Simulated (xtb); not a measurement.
# Molecular dynamics of CH₆GeSi (charge −1)

- system: CH₆GeSi, charge −1, multiplicity 2
- method: GFN0-xTB (xtb 6.7.1)

The dynamics carries a metadynamics bias. The geometry comes from this level: GFN2-xTB.

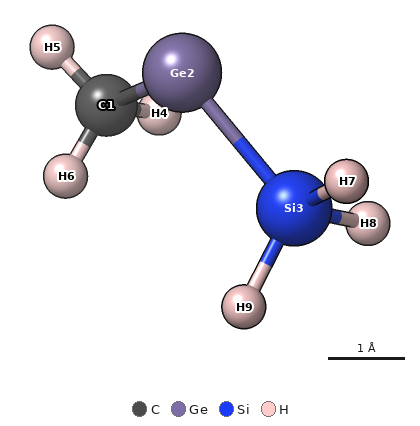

Fig. 1: The structure as given in the input (ball-and-stick view, seen at a tilt; atoms are numbered from 1 in the order of the input). Sticks mark near contacts.

**Input file (start.xyz)**
```
9

C     -0.84069     1.13093    -1.10193
Ge     1.01625     0.35261    -0.82768
Si     0.86252    -1.08590     1.03705
H     -1.55974     0.33325    -1.28421
H     -0.88372     1.81710    -1.94505
H     -1.15522     1.67547    -0.21248
H      2.21495    -1.61775     1.19146
H     -0.09648    -2.19326     0.86229
H      0.44214    -0.41245     2.28055
```

**File .CHRG**
```
-1
```

**File .UHF**
```
1
```

**File xcontrol**
```
$md
   temp=200
   time=0.3
   step=1
   dump=15
   hmass=1
   shake=0
   nvt=false
   sccacc=5
$metadyn
   kpush=0.045
   alp=0.6
$wall
   potential=logfermi
   sphere: 7.0, all
$end
```

Hardware: 1 thread of Arm Neoverse N1, 16 GiB of memory available, shared host.

Run as:
```bash
xtb --gfn0 --metadyn 100 --input xcontrol -- start.xyz | tee xtb.out
```

**What the program printed**
```
* xtb version 6.7.1
   ID    Z sym.   atoms
    1    6 C      1
    2   32 Ge     2
    3   14 Si     3
    4    1 H      4-9
spherical wallpotential with radius    3.7042408 Å

           -------------------------------------------------
          |                Calculation Setup                |
           -------------------------------------------------

          program call               : xtb --gfn0 --metadyn 100 --input xcontrol -- start.xyz
          coordinate file            : start.xyz
          omp threads                :                     1

########################################################################
[WARNING] Please study the warnings concerning your input carefully
-1- prog_main_parseArguments: The use of '--gfn0' is discouraged, please use '--gfn 0' next time
########################################################################

           -------------------------------------------------
          |                 G F N 0 - x T B                 |
           -------------------------------------------------

      * Hamiltonian:
        H0-scaling (s, p, d)           2.000000    2.486800    2.270000
        zeta-weighting                 1.000000
      * Dispersion:
        s8                             2.850000
        a1                             0.800000
        a2                             4.600000
        s9                             0.000000
      * Repulsion:
        kExp                           1.500000
        rExp                           1.000000
      * Coulomb:
        alpha                          0.000000
        third order                    atomic
        anisotropic                    false
      * Polar bond correction:
        rad-shift                      0.053700
        strength                      -0.012900
        en-exp                         3.484700
        en-scale                       0.509700

          ...................................................
          :                      SETUP                      :
          :.................................................:
          :  # basis functions                  36          :
          :  # atomic orbitals                  34          :
          :  # shells                           20          :
          :  # electrons                        19          :
          :  electronic temp.          300.0000000     K    :
          :  accuracy                    1.0000000          :
          :  -> integral cutoff          0.2500000E+02      :
          :  -> integral neglect         0.1000000E-07      :
          ...................................................
  Checking positiv definite overlap ...  done.

         #    Occupation            Energy/Eh            Energy/eV
      -------------------------------------------------------------
         1        2.0000           -0.6374829             -17.3468
       ...           ...                  ...                  ...
         4        2.0000           -0.5279922             -14.3674
         5        2.0000           -0.5274210             -14.3519
         6        2.0000           -0.4773701             -12.9899
         7        2.0000           -0.4740804             -12.9004
         8        2.0000           -0.4364359             -11.8760
         9        2.0000           -0.3728535             -10.1459
        10        1.0000           -0.3386034              -9.2139 (HOMO)
        11                         -0.2359995              -6.4219 (LUMO)
        12                         -0.2190109              -5.9596
        13                         -0.2131719              -5.8007
        14                         -0.1892655              -5.1502
        15                         -0.1363177              -3.7094
       ...                                ...                  ...
        34                          1.4633712              39.8204
      -------------------------------------------------------------
                  HL-Gap            0.1026039 Eh            2.7920 eV
             Fermi-level            0.0000000 Eh            0.0000 eV

 EHT (total)                   0 d,  0 h,  0 min,  0.003 sec
 EHT setup                      ...        0 min,  0.000 sec (  1.720%)
 Coordination number            ...        0 min,  0.000 sec (  0.748%)
 EEQ model density              ...        0 min,  0.000 sec (  1.115%)
 D4 Dispersion                  ...        0 min,  0.000 sec (  3.456%)
 Integral evaluation            ...        0 min,  0.001 sec ( 28.027%)
 Cholesky factorization         ...        0 min,  0.000 sec (  1.611%)
 Zeroth order Hamiltonian       ...        0 min,  0.000 sec ( 13.921%)
 Gradient calculation           ...        0 min,  0.001 sec ( 43.656%)

         :::::::::::::::::::::::::::::::::::::::::::::::::::::
         ::                     SUMMARY                     ::
         :::::::::::::::::::::::::::::::::::::::::::::::::::::
         :: total energy             -10.683567767809 Eh    ::
         :: gradient norm              0.034283817818 Eh/a0 ::
         :: HOMO-LUMO gap              2.791993845233 eV    ::
         ::.................................................::
         :: H0 energy                 -9.639194991129 Eh    ::
         :: repulsion energy           0.101519148551 Eh    ::
         :: electrostat energy        -1.143449408800 Eh    ::
         :: -> Gsolv                   0.000000000000 Eh    ::
         ::    -> Gsasa                0.000000000000 Eh    ::
         ::    -> Gshift               0.000000000000 Eh    ::
         :: dispersion energy         -0.002442842454 Eh    ::
         :: short-range corr.          0.000000000000 Eh    ::
         :: add. restraining           0.000000326023 Eh    ::
         :: total charge              -1.000000000000 e     ::
         :::::::::::::::::::::::::::::::::::::::::::::::::::::

           -------------------------------------------------
          |                Property Printout                |
           -------------------------------------------------

    * Orbital Energies and Occupations

         #    Occupation            Energy/Eh            Energy/eV
      -------------------------------------------------------------
         1        2.0000           -0.6374829             -17.3468
         2        2.0000           -0.6208142             -16.8932
         3        2.0000           -0.5758456             -15.6696
         4        2.0000           -0.5279922             -14.3674
         5        2.0000           -0.5274210             -14.3519
         6        2.0000           -0.4773701             -12.9899
         7        2.0000           -0.4740804             -12.9004
         8        2.0000           -0.4364359             -11.8760
         9        2.0000           -0.3728535             -10.1459
        10        1.0000           -0.3386034              -9.2139 (HOMO)
        11                         -0.2359995              -6.4219 (LUMO)
        12                         -0.2190109              -5.9596
        13                         -0.2131719              -5.8007
        14                         -0.1892655              -5.1502
        15                         -0.1363177              -3.7094
        16                         -0.1176974              -3.2027
        17                         -0.1134727              -3.0878
        18                         -0.1082474              -2.9456
        19                         -0.1006522              -2.7389
        20                         -0.0741928              -2.0189
        21                         -0.0709312              -1.9301
       ...                                ...                  ...
        34                          1.4633712              39.8204
      -------------------------------------------------------------
                  HL-Gap            0.1026039 Eh            2.7920 eV
             Fermi-level            0.0000000 Eh            0.0000 eV

     #   Z          covCN         q      C6AA      α(0)
     1   6          3.647    -0.799    48.228    10.088
     2  32          1.802     0.266   280.564    34.452
     3  14          3.678     0.320   143.836    22.178
     4   1          0.925     0.045     2.378     2.412
     5   1          0.925     0.020     2.730     2.584
     6   1          0.925     0.045     2.378     2.411
     7   1          0.919    -0.324    27.186     8.155
     8   1          0.915    -0.287    20.418     7.068
     9   1          0.915    -0.287    20.422     7.068

 Mol. C6AA /au·bohr⁶  :       2946.686062
 Mol. C8AA /au·bohr⁸  :     131898.617079
 Mol. α(0) /au        :         96.415667

Wiberg/Mayer (AO) data.
largest (>0.10) Wiberg bond orders for each atom

 ---------------------------------------------------------------------------
     #   Z sym  total        # sym  WBO       # sym  WBO       # sym  WBO
 ---------------------------------------------------------------------------
     1   6      3.943 --     2      1.091     5      0.938     6      0.931
                             4      0.931
     2  32      2.898 --     3      1.464     1      1.091
     3  14      4.049 --     2      1.464     8      0.839     9      0.839
                             7      0.839
     4   1      0.985 --     1      0.931
     5   1      0.989 --     1      0.938
     6   1      0.985 --     1      0.931
     7   1      0.913 --     3      0.839
     8   1      0.909 --     3      0.839
     9   1      0.909 --     3      0.839
 ---------------------------------------------------------------------------

Topologies differ in total number of bonds
Writing topology from bond orders to xtbtopo.mol

 dipole moment from electron density (au)
     X       Y       Z
  -2.2822   0.0183   0.8412  total (Debye):    6.183

           -------------------------------------------------
          | TOTAL ENERGY              -10.683567767809 Eh   |
          | GRADIENT NORM               0.034283817818 Eh/α |
          | HOMO-LUMO GAP               2.791993845233 eV   |
           -------------------------------------------------
           -------------------------------------------------
          |                  Meta Dynamics                  |
           -------------------------------------------------
 trajectories on xtb.trj or xtb.trj.<n>

 MD time /ps        :    0.30
 dt /fs             :    1.00
 SCC accuracy       :    5.00
 temperature /K     :  200.00
 max steps          :   300
 block length (av.) :  5000
 dumpstep(trj) /fs  :   15.00    15
 dumpstep(coords)/fs: 1000.00  1000
 H atoms mass (amu) :     1
 # deg. of freedom  :    27
 SHAKE off
 --- metadynamics parameter ---
 kpush  :    0.045
 alpha  :    0.600
 update :     100
         time (ps)    <Epot>      Ekin   <T>   T     Etot       error
      0    0.00      0.00000   0.0513    0.    0.   -10.63159   -0.0007
    200    0.20    -10.59902   0.0462  857. 1081.   -10.61320   -0.0021
 average properties
 Epot               :  -10.617138535715039
 Epot (accurate SCC):  -10.651436847660452
 Ekin               :   3.8396542871949532E-002
 Etot               :  -10.578741992843090
 T                  :   898.12449674233733
 normal exit of md()

------------------------------------------------------------------------
------------------------------------------------------------------------
 total:
 *  cpu-time:     0 d,  0 h,  0 min,  0.732 sec
 * ratio c/w:     1.000 speedup
 SCF:
 *  cpu-time:     0 d,  0 h,  0 min,  0.003 sec
 * ratio c/w:     1.000 speedup
 MD:
 *  cpu-time:     0 d,  0 h,  0 min,  0.718 sec
 * ratio c/w:     1.000 speedup
```

**Standard error**
```
normal termination of xtb
```

**Trajectory as extended XYZ (Å, eV, eV/Å), 20 frames, from step=0 to step=19**
```
9
Properties=species:S:1:pos:R:3 step=0 time_fs=0.0 energy=-290.69632
C    -0.8407    1.1309   -1.1019
Ge    1.0163    0.3526   -0.8277
Si    0.8625   -1.0859    1.0371
H    -1.5597    0.3332   -1.2842
H    -0.8837    1.8171   -1.9450
H    -1.1552    1.6755   -0.2125
H     2.2149   -1.6178    1.1915
H    -0.0965   -2.1933    0.8623
H     0.4421   -0.4124    2.2805
9
Properties=species:S:1:pos:R:3 step=1 time_fs=15.0 energy=-289.81360
C    -0.8998    1.0713   -1.0260
Ge    1.0404    0.3631   -0.8271
Si    0.8252   -1.0749    1.0272
H    -1.6530    0.2185   -1.3826
H    -0.8818    1.5805   -1.9555
H    -1.2735    1.7957   -0.3770
H     2.1377   -2.0366    1.0884
H    -0.0356   -2.2562    0.8297
H     0.8638   -0.2057    2.2546
9
Properties=species:S:1:pos:R:3 step=2 time_fs=30.0 energy=-289.49357
C    -0.9130    1.0098   -1.0741
Ge    1.0529    0.3648   -0.8147
Si    0.8204   -1.0572    0.9582
H    -1.6350    0.1866   -0.8683
H    -1.0465    1.6342   -2.0434
H    -1.2352    1.6006   -0.1144
H     2.1688   -1.8269    1.1054
H    -0.5590   -1.6560    1.3789
H     0.8475   -0.7249    2.6150
9
Properties=species:S:1:pos:R:3 step=3 time_fs=45.0 energy=-289.69453
C    -0.8795    0.9219   -1.0336
Ge    1.0540    0.3743   -0.8074
Si    0.8084   -1.0339    0.9805
H    -1.4779    0.1007   -0.9870
H    -1.2626    1.4203   -2.0389
H    -1.0597    1.7292   -0.2419
H     1.6165   -2.2163    0.5811
H    -0.6888   -1.4959    0.8662
H     1.2646   -0.6145    2.2517
9
Properties=species:S:1:pos:R:3 step=4 time_fs=60.0 energy=-289.89429
C    -0.8768    0.8642   -0.9978
Ge    1.0657    0.3987   -0.8123
Si    0.7865   -1.0324    0.9739
H    -1.4972   -0.1170   -0.8769
H    -0.9746    1.0934   -2.0120
H    -1.3620    1.6243   -0.4691
H     1.0006   -2.5752    0.6242
H    -0.7010   -1.3272    1.1854
H     1.6611   -0.8924    2.0892
9
Properties=species:S:1:pos:R:3 step=5 time_fs=75.0 energy=-289.86263
C    -0.9330    0.7622   -1.0693
Ge    1.0877    0.4296   -0.8061
Si    0.7517   -1.0771    0.9455
H    -1.6138   -0.1667   -0.6495
H    -1.0737    0.9495   -2.0859
H    -1.3433    1.5971   -0.4292
H     0.5713   -2.6164    0.6455
H    -0.1817   -0.4839    2.1109
H     1.8236   -1.2361    2.1533
9
Properties=species:S:1:pos:R:3 step=6 time_fs=90.0 energy=-289.80129
C    -0.9708    0.6480   -1.1302
Ge    1.1005    0.4515   -0.7854
Si    0.7412   -1.0998    0.9695
H    -1.5474   -0.2006   -0.8292
H    -1.4536    0.8439   -2.2170
H    -1.1909    1.6662   -0.5875
H    -0.4121   -2.0596    0.7641
H     0.3283   -0.0752    2.0463
H     2.2774   -1.7170    1.1230
9
Properties=species:S:1:pos:R:3 step=7 time_fs=105.0 energy=-290.27466
C    -0.9610    0.6067   -1.1966
Ge    1.0919    0.4574   -0.7649
Si    0.7651   -1.0544    0.9406
H    -1.4386   -0.2386   -0.8147
H    -1.0565    0.6476   -2.3488
H    -1.4791    1.4097   -0.7091
H    -0.5585   -1.5815    1.1852
H     0.9787   -0.6524    2.5128
H     1.3943   -2.3307    0.5934
9
Properties=species:S:1:pos:R:3 step=8 time_fs=120.0 energy=-290.03800
C    -0.8737    0.5589   -1.2752
Ge    1.0659    0.4661   -0.7439
Si    0.7792   -1.0341    0.9510
H    -1.5568   -0.4152   -1.0390
H    -0.8413    0.6107   -2.3116
H    -1.4707    1.4052   -0.9974
H    -0.6099   -1.0270    1.4635
H     1.9519   -1.3482    1.7604
H     0.8092   -2.5976    0.6696
9
Properties=species:S:1:pos:R:3 step=9 time_fs=135.0 energy=-289.96071
C    -0.8191    0.5070   -1.4482
Ge    1.0429    0.4805   -0.7206
Si    0.7973   -1.0962    0.9718
H    -1.4906   -0.4082   -1.1298
H    -0.9966    0.6030   -2.5173
H    -1.1938    1.5116   -0.9513
H     0.2061   -0.3786    2.3158
H     2.3230   -1.1445    1.2314
H    -0.0623   -2.2371    0.3996
9
Properties=species:S:1:pos:R:3 step=10 time_fs=150.0 energy=-289.72951
C    -0.8446    0.5179   -1.6002
Ge    1.0301    0.4897   -0.6996
Si    0.8243   -1.0829    0.9794
H    -1.4027   -0.2455   -1.2223
H    -0.8556    0.5197   -2.8262
H    -1.4579    1.4238   -1.2157
H     1.0108   -0.8375    2.4804
H     2.3656   -2.0457    1.0337
H    -0.3970   -2.0416    1.1836
9
Properties=species:S:1:pos:R:3 step=11 time_fs=165.0 energy=-289.76355
C    -0.8694    0.5428   -1.6755
Ge    1.0116    0.4948   -0.6830
Si    0.8783   -1.0914    1.0215
H    -1.6133   -0.2545   -1.4939
H    -0.4426    0.3122   -2.7596
H    -1.3354    1.4563   -1.7963
H     1.3897   -0.6230    2.3732
H     1.6286   -2.5106    0.3666
H    -0.2369   -2.0365    1.2581
9
Properties=species:S:1:pos:R:3 step=12 time_fs=180.0 energy=-289.91787
C    -0.7700    0.5229   -1.8008
Ge    0.9737    0.5000   -0.6605
Si    0.9161   -1.1288    1.0222
H    -1.7916    0.1213   -1.2501
H    -0.6328   -0.0239   -2.6685
H    -0.8998    1.6089   -1.9972
H     1.9258   -0.7075    2.0224
H     1.7242   -2.3174    0.2130
H    -0.4432   -1.4277    1.4819
9
Properties=species:S:1:pos:R:3 step=13 time_fs=195.0 energy=-289.97002
C    -0.6569    0.5187   -1.8616
Ge    0.9321    0.5062   -0.6348
Si    0.9612   -1.1478    0.9486
H    -1.5159    0.7895   -1.1147
H    -1.0007   -0.3190   -2.4635
H    -0.5941    1.4216   -2.6626
H     1.9928   -0.9094    2.0395
H     1.4899   -2.4561    0.7865
H    -0.0875   -1.1402    2.1465
9
Properties=species:S:1:pos:R:3 step=14 time_fs=210.0 energy=-289.74726
C    -0.6320    0.5604   -1.9111
Ge    0.9079    0.5170   -0.6115
Si    1.0173   -1.1770    0.9432
H    -1.3402    1.2669   -1.7138
H    -1.1302   -0.5368   -1.7259
H    -0.2278    0.6918   -2.9736
H     2.2285   -0.4442    1.4872
H     0.7309   -2.7604    0.7068
H    -0.0976   -1.2933    2.0111
9
Properties=species:S:1:pos:R:3 step=15 time_fs=225.0 energy=-289.93790
C    -0.6467    0.5001   -1.9772
Ge    0.8985    0.5415   -0.5888
Si    1.0127   -1.2070    0.9472
H    -0.8999    1.4776   -2.4509
H    -1.6471   -0.0527   -1.5938
H    -0.3070   -0.0506   -2.7804
H     2.5724   -1.1540    1.3578
H     1.1783   -2.6301    0.1691
H     0.2549   -0.8798    2.1171
9
Properties=species:S:1:pos:R:3 step=16 time_fs=240.0 energy=-289.90213
C    -0.6709    0.3836   -2.0287
Ge    0.8892    0.5755   -0.5681
Si    1.0535   -1.2146    0.8977
H    -0.2051    1.2789   -2.7097
H    -1.6074    0.6722   -1.7459
H    -0.7600   -0.6181   -2.5385
H     2.3798   -1.6149    1.5753
H     0.6392   -2.6199    0.4274
H     0.5233   -1.2431    2.3185
9
Properties=species:S:1:pos:R:3 step=17 time_fs=255.0 energy=-289.78541
C    -0.5666    0.3147   -2.0290
Ge    0.8714    0.6036   -0.5487
Si    1.0837   -1.2612    0.8751
H    -0.2352    0.4715   -3.1409
H    -1.2770    1.0829   -1.7704
H    -1.1140   -0.7591   -2.0608
H     2.5139   -1.4786    0.9249
H     0.0423   -2.2930    0.4414
H     0.2340   -1.0760    2.1593
9
Properties=species:S:1:pos:R:3 step=18 time_fs=270.0 energy=-289.80361
C    -0.4641    0.2151   -1.9872
Ge    0.8575    0.6277   -0.5316
Si    1.0311   -1.2592    0.8178
H    -0.1173   -0.0209   -2.9330
H    -1.2079    1.1780   -2.1515
H    -1.1046   -0.5948   -1.6485
H     2.3280   -2.0047    0.7283
H     0.2394   -2.5440    0.2106
H     1.2866   -0.6693    2.2190
9
Properties=species:S:1:pos:R:3 step=19 time_fs=285.0 energy=-290.05818
C    -0.4415    0.0883   -1.9465
Ge    0.8511    0.6569   -0.5059
Si    1.0206   -1.2568    0.7231
H     0.3392   -0.2532   -2.6347
H    -0.9524    1.0077   -2.5609
H    -1.1731   -0.6090   -1.7069
H     2.1524   -2.4569    0.4516
H    -0.2255   -2.1314    1.2389
H     1.7686   -0.8770    1.9378
```

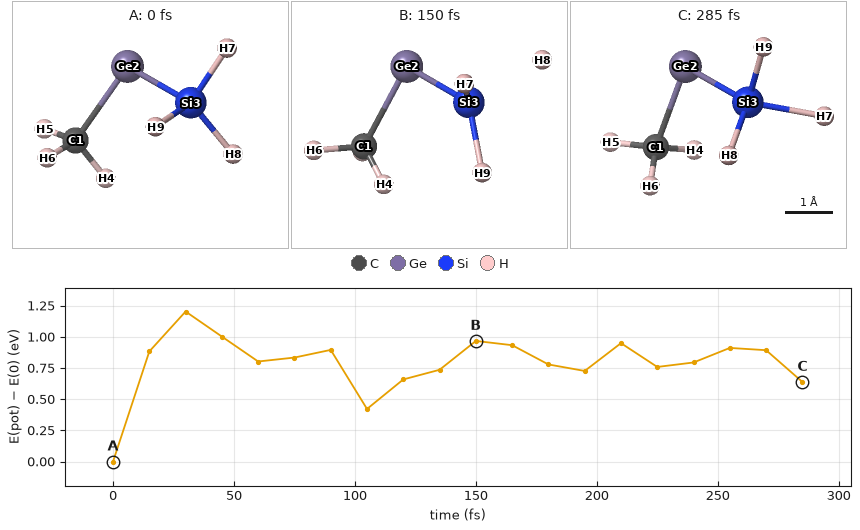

Fig. 2: Frames of the molecular dynamics (ball-and-stick, seen at a tilt) above the curves, on which the letters mark them. The trajectory kept here has 20 frames over 285 fs. The potential energy ends 0.638 eV above its first value. After an unweighted best fit of the last frame on the first, the root-mean-square displacement is 1.10 Å.

**Summary**

| quantity | value |
| --- | --- |
| outcome | finished |
| trajectory | 20 frames kept, 285 fs |
| electrons treated | 19 |
| potential energy (a single point apart from the frames shown) | −10.683568 hartree |
| dispersion energy (a single point apart from the frames shown) | −0.002443 hartree |
| basis functions (a single point apart from the frames shown) | 36 |
| wall time | 0.75 s |
| peak memory | 0.075 GiB |

**Remarks**

So short a trajectory is not equilibrated.
